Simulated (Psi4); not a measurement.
# B3LYP/def2-TZVP (core potential, sweep point 4) run of SrO (SMILES [O][Sr])

Aim: the vertical ionisation energy of SrO at B3LYP/def2-TZVP (core potential, sweep point 4), from 2 runs. 

The calculation is run with Psi4 1.11.

4 further runs of the same task are left out: 4 set aside as unsound or not needed.

### Step 1. Starting point

The species is SrO (2 atoms), meant as a singlet with charge 0. SMILES: `[O][Sr]`. The shape comes from GFN2-xTB, which is rough for such elements, and wasn't checked as a minimum.

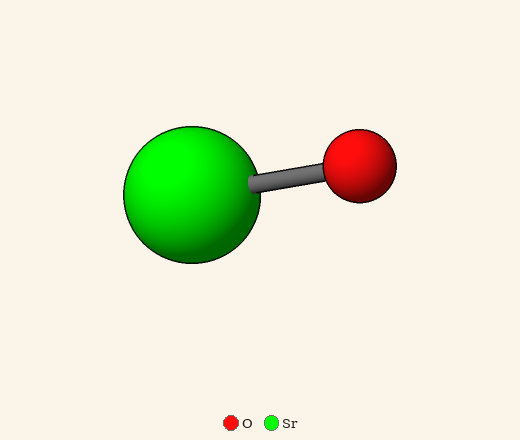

Viewed from a chosen angle; oxygen red, strontium green.

### Step 2. A single-point energy at B3LYP/def2-TZVP (core potential, sweep point 4)

job.in

```
memory 1600 mb

molecule m {
  O      0.00000000     0.00000000     0.00000000
  Sr     0.00000000     0.00000000     3.78544268
  units au
  symmetry c1
}

set basis def2-TZVP
set puream true
set scf_type pk
set dft_radial_points 50
set dft_spherical_points 194

result, w = energy('b3lyp', return_wfn=True)
```

The run is started by

```bash
$ psi4 -i job.in -o job.out -n 1
```

job.out:

```text
[...]
    !!!  WARNING: ECP capability is in beta. Please check occupations closely.  !!!
[...]
  Running in c1 symmetry.
[...]
  Nuclear repulsion =   21.133591699240839
[...]
  Multiplicity = 1
[...]
  Nalpha       = 9
  Nbeta        = 9
[...]
    Number of basis functions: 64
[...]
   @RKS iter   1:  -105.29582078668150    2.37771e-01   1.87777e-02 DIIS/ADIIS
[...]
   @RKS iter  11:  -105.94696924414748   -2.73053e-09   5.39661e-08 DIIS
[...]
    Orbital Energies [Eh]
    ---------------------
    Doubly Occupied:
       1A    -18.970067     2A     -1.537696     3A     -0.863201
       4A     -0.838008     5A     -0.838008     6A     -0.681297
       7A     -0.169090     8A     -0.169090     9A     -0.163766
[...]
  @RKS Final Energy:  -105.94696924414748
   => Energetics <=
    Nuclear Repulsion Energy =             21.1335916992408386
    One-Electron Energy =                -198.1405027946372002
    Two-Electron Energy =                  81.6233927466087437
    DFT Exchange-Correlation Energy =     -10.5634508953598587
    Empirical Dispersion Energy =           0.0000000000000000
    VV10 Nonlocal Energy =                  0.0000000000000000
    Total Energy =                       -105.9469692441474820
[...]
 Multipole Moments:
 ------------------------------------------------------------------------------------
     Multipole            Electronic (a.u.)      Nuclear  (a.u.)        Total (a.u.)
 ------------------------------------------------------------------------------------
 L = 1.  Multiply by 2.5417464519 to convert [e a0] to [Debye]
 Dipole X            :          0.0000000            0.0000000            0.0000000
 Dipole Y            :          0.0000000            0.0000000            0.0000000
 Dipole Z            :         23.3368316          -19.7940760            3.5427556
 Magnitude           :                                                    3.5427556
[...]
```

Wall time 2.4 s (1 thread of Intel Xeon Platinum 8488C (Sapphire Rapids), shared host); peak memory 0.26 GiB.

### Step 3. The doublet cation, same level

calc.inp

```
memory 1.6 GB

molecule {
  1 2
  O      0.00000000     0.00000000     0.00000000
  Sr     0.00000000     0.00000000     3.78544268
  units au
  symmetry c1
}

set {
  basis                def2-TZVP
  reference            uks
  puream               true
  scf_type             pk
  dft_radial_points    50
  dft_spherical_points 194
  maxiter              150
}

result, w = energy("b3lyp", return_wfn=True)
```

The run is started by

```bash
$ psi4 -i calc.inp -o calc.out -n 1
```

calc.out:

```text
[...]
    !!!  WARNING: ECP capability is in beta. Please check occupations closely.  !!!
[...]
  Running in c1 symmetry.
[...]
  Nuclear repulsion =   21.133591699240839
[...]
  Multiplicity = 2
[...]
  Nalpha       = 9
  Nbeta        = 8
[...]
    Number of basis functions: 64
[...]
   @UKS iter   1:  -105.53047734532072    3.11403e-03   9.86077e-03 ADIIS/DIIS
[...]
   @UKS iter   9:  -105.70816280556103   -6.25913e-08   7.48482e-07 DIIS
[...]
   @S^2 Observed:                7.545266087E-01
[...]
    Orbital Energies [Eh]
    ---------------------
    Alpha Occupied:
       1A    -19.310833     2A     -1.820900     3A     -1.176009
       4A     -1.111378     5A     -1.111378     6A     -1.013853
       7A     -0.545286     8A     -0.483362     9A     -0.483362
    Alpha Virtual:
      10A     -0.264261    11A     -0.202450    12A     -0.202447
      13A     -0.189085    14A     -0.189085    15A     -0.183036
      16A     -0.132875    17A     -0.132875    18A     -0.083376
      19A     -0.069013    20A     -0.039659    21A     -0.039659
      22A     -0.037026    23A     -0.036958    24A     -0.028210
      25A     -0.020891    26A     -0.020891    27A      0.040467
[...]
  @UKS Final Energy:  -105.70816280556103
   => Energetics <=
    Nuclear Repulsion Energy =             21.1335916992408386
    One-Electron Energy =                -192.8680875181660781
    Two-Electron Energy =                  76.3871523680373912
    DFT Exchange-Correlation Energy =     -10.3608193546731826
    Empirical Dispersion Energy =           0.0000000000000000
    VV10 Nonlocal Energy =                  0.0000000000000000
    Total Energy =                       -105.7081628055610310
[...]
 Multipole Moments:
 ------------------------------------------------------------------------------------
     Multipole            Electronic (a.u.)      Nuclear  (a.u.)        Total (a.u.)
 ------------------------------------------------------------------------------------
 L = 1.  Multiply by 2.5417464519 to convert [e a0] to [Debye]
 Dipole X            :          0.0000001            0.0000000            0.0000001
 Dipole Y            :          0.0000009            0.0000000            0.0000009
 Dipole Z            :         22.4204130          -19.7940760            2.6263370
 Magnitude           :                                                    2.6263370
[...]
```

Run time: 2.5 s. Hardware: 1 thread of Intel Xeon Platinum 8488C (Sapphire Rapids), shared host; peak memory 0.26 GiB.

### Step 4. Outcome

At B3LYP/def2-TZVP (core potential, sweep point 4):

| quantity | value |
| --- | --- |
| singlet SrO: total energy | -105.94697 Eh |
| singlet SrO: dipole moment | 9.00 D |
| singlet SrO: HOMO energy | -4.46 eV |
| singlet SrO: LUMO energy | -2.18 eV |
| singlet SrO: HOMO–LUMO gap | 2.28 eV |
| doublet cation: total energy | -105.70816 Eh |
| doublet cation: HOMO energy (highest over α and β) | -12.46 eV |
| doublet cation: LUMO energy (lowest over α and β) | -8.93 eV |
| doublet cation: ⟨S²⟩ | 0.755 |
| vertical ionisation energy (to the doublet cation) | 6.498 eV |

Removing an electron at fixed nuclei costs 6.50 eV (627 kJ/mol). The negative HOMO energy of the first species, 4.46 eV, lies 2.04 eV below that difference.
